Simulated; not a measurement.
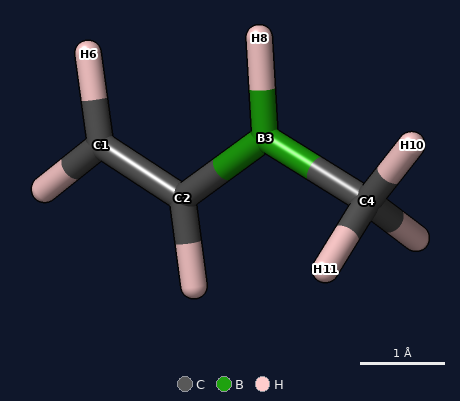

Starting structure of C3H7B. The picture is a stick view, seen from a free direction.

The run was meant to prepare an end point of a later path (torsion) calculation, from a guessed geometry; whether the relaxed structure still is that end point isn't judged here.

These are results of RKS B3LYP-D4/def2-SVP, not measurements.

Input file:
```yaml
crystal:
  periodic: [false, false, false]
  atoms:
    - { symbol: C, position_ang: [-1.7877, 0.3645, 0.9961] }
    - { symbol: C, position_ang: [-0.9749, -0.1198, 0.114] }
    - { symbol: B, position_ang: [0.5211, 0.2476, 0.1426] }
    - { symbol: C, position_ang: [1.6304, -0.3872, -0.896] }
    - { symbol: H, position_ang: [-2.8842, 0.1332, 0.9147] }
    - { symbol: H, position_ang: [-1.5136, 1.1239, 1.75] }
    - { symbol: H, position_ang: [-1.2996, -0.81, -0.6355] }
    - { symbol: H, position_ang: [1.0034, 1.0179, 0.962] }
    - { symbol: H, position_ang: [1.2504, -0.1037, -1.879] }
    - { symbol: H, position_ang: [2.5857, -0.0213, -0.6815] }
    - { symbol: H, position_ang: [1.5344, -1.5021, -0.7669] }
basis:
  gaussian: { orbitals: def2-SVP }
hamiltonian:
  xc: b3lyp
  dispersion: d4
relax:
  f_tol: 0.015
  max_steps: 40
```

Launched with:
```bash
dft run input.yaml --threads 1 --pin off --max-ram 2048MiB --backend cpu --events-out ev --progress --plain --runs-dir out
```

Predict the outcome.

After 6 geometry steps the energy has fallen by 37.7 kJ/mol. Largest force component: 3.6 eV/Å at the start, 0.015 eV/Å at the end. H8 moves most after the best rigid fit: 0.11 Å. Largest moves by element: H 0.11 Å, C 0.05 Å, B 0.04 Å. Near-neighbour distances that change, for instance: B3–C4 1.647 → 1.569 Å, C4–H10 1.045 → 1.099 Å, C1–C2 1.294 → 1.347 Å, C2–H7 1.069 → 1.100 Å. Among the angles between lasting bonds that change: C4–B3–H8 113.5° → 121.2°, B3–C4–H9 103.5° → 110.4°, C2–B3–H8 123.0° → 116.9°. The run took of the order of 50 core-seconds on a shared host.

History of the run:

```tsv
step	E − E(0), kJ/mol	largest force component, eV/Å
0	0.00	3.6223
1	-20.42	1.6552
2	-36.51	0.3915
3	-37.33	0.1090
4	-37.39	0.0739
5	-37.65	0.0597
6	-37.70	0.0147
```

The structure at the end:

```xyz
11

C    -1.8263    0.3981    0.9785
C    -0.9462   -0.1108    0.0946
B     0.5635    0.2433    0.1481
C     1.5952   -0.3684   -0.8637
H    -2.8958    0.1558    0.9628
H    -1.4972    1.0883    1.7635
H    -1.3359   -0.7984   -0.6699
H     0.9170    1.0090    1.0217
H     1.2704   -0.1847   -1.9053
H     2.6313   -0.0181   -0.7522
H     1.5895   -1.4710   -0.7578
```

The end point in the same view:

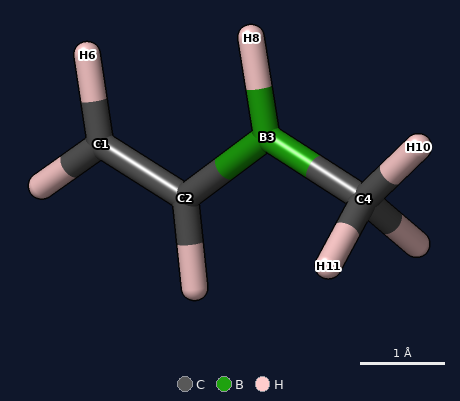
